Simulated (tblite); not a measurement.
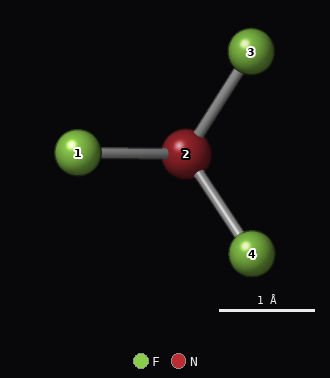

Figure 1. The input geometry (ball-and-stick view, seen on its broad side; atoms are numbered from 1 in the order of the input).

# Frequency calculation, with input and output: NF3

The run: frequency calculation of NF3 (nitrogen trifluoride). Method and program: GFN2-xTB harmonic vibrations, gas phase (tblite 0.8.0).

### Log
```
mode    cm-1     km/mol
  1     444.9      0.99
  2     444.9      1.01
  3     578.0     26.54
  4     811.1    250.49
  5     811.7    250.65
  6     983.9     28.95
ZPE 24.371  H(298)-E 36.645  G(298)-E -41.724 kJ/mol  S 262.85 J/(mol K)
```

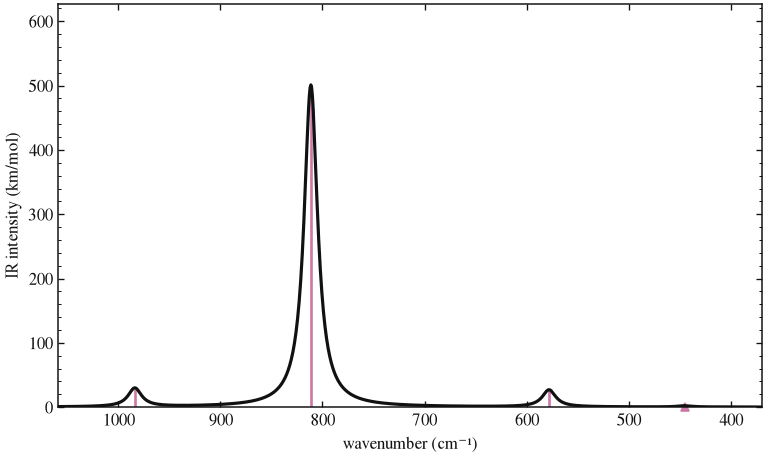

Figure 2. Harmonic infrared spectrum, unscaled: sticks (degenerate modes added up, dark ones marked on the axis) with a Lorentzian envelope of 16 cm⁻¹ full width, scaled to the tallest stick. 6 modes from 445 to 984 cm⁻¹, none imaginary. The strongest line is at 811 cm⁻¹ (501 km/mol). All modes, in cm⁻¹ (km/mol): 445 (1.0), 445 (1.0), 578 (27), 811 (250), 812 (251), 984 (29).

This output came from the following input.

### Input
```
{"job": {"kind": "ir", "xc": "GFN2-xTB", "basis": "xTB"}, "charge": 0, "multiplicity": 1}
F      1.203455    -0.276217    -0.153851
N      0.003956     0.000891     0.421911
F     -0.351783     1.179834    -0.152357
F     -0.835160    -0.894963    -0.161412
```

The first line tells a small driver script what to run in tblite; the rest is the geometry in Å.

Launched with:
```bash
OMP_NUM_THREADS=1 python <driver script> task.json out
```

### Summary

```csv
quantity,value
outcome,converged
total energy,−461.3063 eV
zero-point energy,5.8250 kcal/mol
hardware,"1 CPU thread, shared host"
peak memory,0.19 GiB
```

Time and hardware: the GFN2-xTB harmonic vibrations run behind this (4 atoms in its input) took 0.08 s (wall time) on one thread of Arm Neoverse V1. The machine was shared with other jobs.
